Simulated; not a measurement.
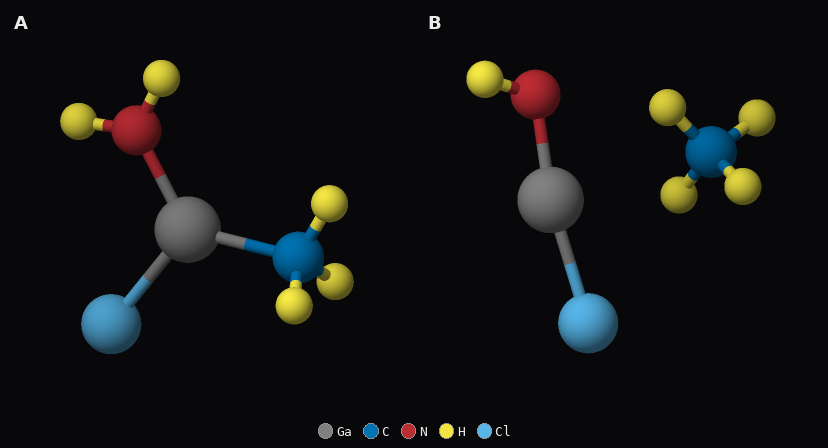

2 stationary structures of one formula. Geometries: PBE0-D4/def2-TZVP. Electronic energies: CCSD(T)/CBS (MP2 limit from def2-TZVPP and def2-QZVPP plus CCSD(T) − MP2), without zero-point energy. Each is one conformer, not always the lowest.

Rank them by energy, lowest first.

A is lowest (a minimum); B lies 58.2 kcal/mol above it (a minimum).

Give E(B) − E(A) in kcal/mol at these levels too: r2SCAN-D4/def2-TZVPP; ωB97M-V/def2-TZVPP; BLYP-D4/def2-TZVPP; RHF-CCSD(T) (frozen core)/def2-TZVPP; PBE0-D4/def2-SVP; RHF/STO-3G; direct RPA on PBE orbitals (frozen core)/def2-TZVPP; CCSD(T)/CBS (MP2 limit from def2-TZVPP and def2-QZVPP plus CCSD(T) − MP2).

```
                                                                    level  E(B) − E(A) (kcal/mol)
                                                     r2SCAN-D4/def2-TZVPP                   +57.4
                                                       ωB97M-V/def2-TZVPP                   +61.5
                                                       BLYP-D4/def2-TZVPP                   +49.2
                                     RHF-CCSD(T) (frozen core)/def2-TZVPP                   +57.8
                                                         PBE0-D4/def2-SVP                   +63.1
                                                               RHF/STO-3G                   +64.7
                      direct RPA on PBE orbitals (frozen core)/def2-TZVPP                   +53.6
CCSD(T)/CBS (MP2 limit from def2-TZVPP and def2-QZVPP plus CCSD(T) − MP2)                   +58.2
```

Cost: 14 of the runs behind this (inputs of 9 atoms) took 0.2 to 80 s of wall time each (median 2.7 s), on 4 threads of AMD EPYC 7B13. For example: PBE0-D4/def2-SVP (2 runs), 0.95 to 1 s each; BLYP-D4/def2-TZVPP (2 runs), 1.4 s each; r2SCAN-D4/def2-TZVPP (2 runs), 2.7 to 2.8 s each; wB97M-V/def2-TZVPP (2 runs), 5.5 s each; CCSD(T)/def2-TZVPP (2 runs), 77 to 80 s each. This isn't a like-for-like benchmark. The hosts were shared, so the times are rough. The program was a development build.
